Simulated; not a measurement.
# KBi4P3: the cost of one run

Computed with an electronic-structure code (reference: DFT PBE, plane waves, PAW, scalar-relativistic, no spin polarisation, unless a step's input says otherwise).

1 further run of the same task is left out (it didn't finish).

## 1. Starting point

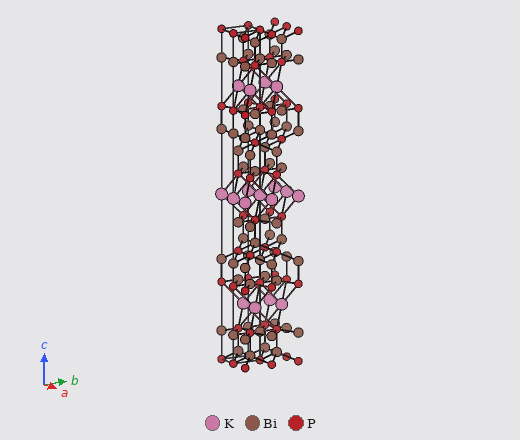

Start, viewed slightly off an axis; potassium pink, bismuth brown, phosphorus red. 2×2×1 cells are drawn. Atoms on the faces are drawn again on the opposite ones. The cell drawn here is the conventional one.

Coordinates:

```
K Bi P
1.0
     4.57244    0.00000    0.00000
    -2.28622    3.95985    0.00000
     0.00000   -2.63990   12.87918
K Bi P
1 4 3
Direct
  0.50000 0.00000 0.50000
  0.30324 0.60648 0.90972
  0.69676 0.39352 0.09028
  0.08656 0.17312 0.25968
  0.91344 0.82688 0.74032
  0.23407 0.46814 0.70221
  0.76593 0.53186 0.29779
  0.00000 0.00000 0.00000
```

## 2. Baseline

File input.yaml:

```yaml
crystal:
  lattice:
    - [4.572439, 0.0, 0.0]
    - [-2.28622, 3.95985, 0.0]
    - [0.0, -2.639896, 12.879181]
  atoms:
    - { symbol: K, position: [0.5, 0.0, 0.5] }
    - { symbol: Bi, position: [0.30324, 0.60648, 0.90972] }
    - { symbol: Bi, position: [0.69676, 0.39352, 0.09028] }
    - { symbol: Bi, position: [0.08656, 0.17312, 0.25968] }
    - { symbol: Bi, position: [0.91344, 0.82688, 0.74032] }
    - { symbol: P, position: [0.23407, 0.46814, 0.70221] }
    - { symbol: P, position: [0.76593, 0.53186, 0.29779] }
    - { symbol: P, position: [0.0, 0.0, 0.0] }
  symmetry: { tolerance: 0.0003 }
kpoints:
  mp_grid: { grid: [5, 5, 5], shift: [0, 0, 0] }
magnetization:
  spin_polarized: false
scf:
  occupations: { method: fermi_dirac }
hamiltonian:
  pseudopotentials: { kind: paw }
  xc: pbe
basis:
  ecutwfc: 420
output:
  forces: true
  stress: true
  eigenvalues: true
  write_density: true
  write_potential: true
  elf: true
  volumetric_format: npy
```

The run is started by

```sh
$ dft run input.yaml --threads 1 --pin off --max-ram 2560MiB --backend cpu --events-out ev --progress --plain --runs-dir out
```

Q: Estimate wall time and peak memory on 1 thread of Intel Xeon 6975P-C (Granite Rapids), shared host.

About 9.2 s, with a peak of 0.62 GiB.
